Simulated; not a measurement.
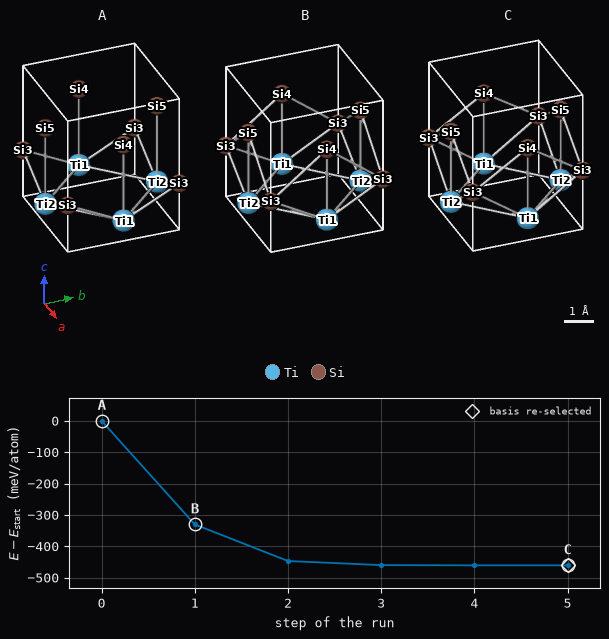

Frames of a relaxation of solid Ti₂Si₃ (a generated structure, set up in P4mm) (coarse preliminary run), marked on the history of the run. A ball-and-stick model of the cell of the calculation, seen from a free direction.

Method: DFT PBE, scalar-relativistic, plane waves, PAW. Set-up: plane-wave cutoff 420 eV; k-point mesh 4 × 4 × 4; occupations gaussian; smearing width 0.1 eV; no spin polarisation; cell and atoms relaxed; force threshold 0.04 eV/Å; at most 70 steps.

Question: What happens along the run?

Answer: Si3 moves most relative to the cell: 0.44 Å along +c. By element the largest moves are Si 0.44 Å, Ti 0.04 Å. Cell: a = b 4.179 → 4.104 Å (−1.8 %), c 5.239 → 5.374 Å (+2.6 %). Volume −1.1 %. Near-neighbour distances that change, for instance: Si3–Si4 2.885 → 2.450 Å, Ti1–Si4 2.201 → 2.560 Å, Ti1–Si4 (another image) 3.038 → 2.815 Å, Ti1–Si3 2.338 → 2.528 Å. Among the angles between lasting bonds that change: Ti1–Si3–Ti1 126.7° → 108.5°, Ti1–Si3–Ti2 78.4° → 70.1°. The space group stays P4mm (No. 99). The energy falls by 461 meV per atom in 4 accepted moves (5 points after the start). Largest force component: 4.4 eV/Å at the start, 0.026 eV/Å at the end. Pressure: 10.49 GPa at the start and 0.00 GPa at the end. At 1 point the geometry stayed and the basis and grid were re-selected for the new cell (energy shift of less than 0.05 meV per atom at most each time). The run took 44 s on 1 thread of Intel(R) Xeon(R) Processor @ 2.50GHz (Skylake/Cascade Lake) (shared host), peak memory 0.36 GiB. Energy changes below include the shifts from bases selected anew. From step 0 to 1: Si3 moves most (0.19 Å), volume −0.2 %, energy −330 meV per atom. From step 1 to 5: Si3 moves most (0.24 Å), volume −0.9 %, energy −130 meV per atom.

Limits of the set-up: the k-point mesh may be coarse for a cell with partly filled bands.
